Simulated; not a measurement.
# States layer by layer in H/Pt(100)

The density of states of H/Pt(100), projected onto the atoms of each layer (PBE, 6 × 6 k-points in the plane). Symbols along the top name the layers, the dashed line is the Fermi level. The brightest or darkest 1 % of values share one colour.

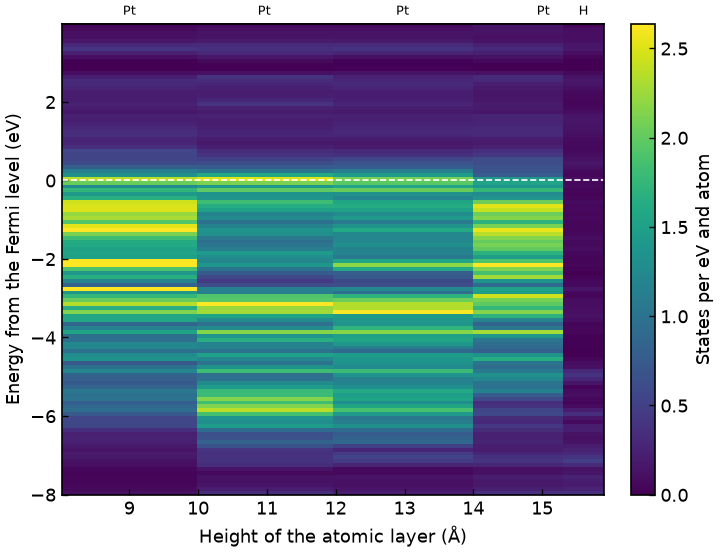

Within 1 eV of the Fermi level the Pt layer at 9.0 Å has the most states, 1.42 per eV and atom, and the H layer at 15.6 Å the fewest, 0.07. There is one H atom to 15.4 Å² of surface. H sits on the upper face alone, in hollows; whether it would rather sit elsewhere isn't told here. The lower face is bare. Spin–orbit coupling is left out.

Values given without a source come from calculations.

The run (relaxation of atoms and DOS, PBE, HPt8, 18 atoms, k-mesh 6×6×1, cutoff 420 eV) took 3.2 min on 4 threads of Arm Neoverse V1, shared host.
